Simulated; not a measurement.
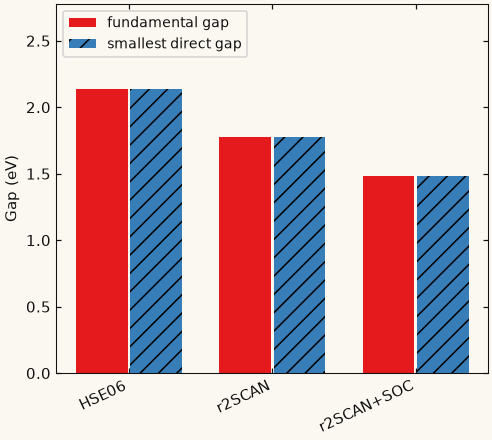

Gaps of WSe2 (slab), 3 atoms in the cell, 2H monolayer type, hydrostatic strain −1.0%, at several levels of theory on one cell (plane waves and PAW; edges over the mesh and the special points).

> How does the gap depend on the level, and does its kind change?

In rising order: r2SCAN+SOC 1.48 eV, r2SCAN 1.78 eV and HSE06 2.14 eV. It is direct at every level.

Run times: 3 timed runs behind this took 13 to 58 s of wall time each, on 2 threads of AMD EPYC 7R13 (Zen 3), plus one NVIDIA H100 GPU for 2 of the runs. Shared hosts; development build.
